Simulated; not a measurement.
# Layer-resolved density of states of Nb(111)

The density of states of Nb(111), projected onto the atoms of each layer (r²SCAN, 18 × 18 k-points in the plane). Symbols along the top name the layers, the dashed line is the Fermi level. The brightest or darkest 1 % of values share one colour.

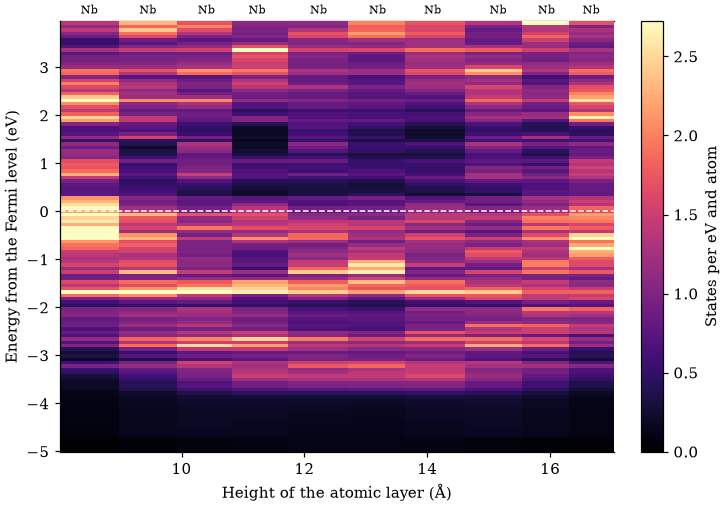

Within 1 eV of the Fermi level the lowest layer holds 2.00 states per eV and atom, the topmost 1.66 and the middle one 0.92. Of the filled states down to −5 eV, those at the surface spread less (root-mean-square width 1.02 eV) than those in the middle (1.16 eV), as atoms with fewer neighbours have narrower bands. Near the lower face the layers keep the bulk's spacing, near the upper one they are relaxed.

Unless a measurement is named, the values are calculated.

The run (SCF and DOS, r2SCAN, Nb, 10 atoms, k-mesh 18×18×1, cutoff 500 eV) took 2.4 min on 4 threads of Arm Neoverse V1, shared host.
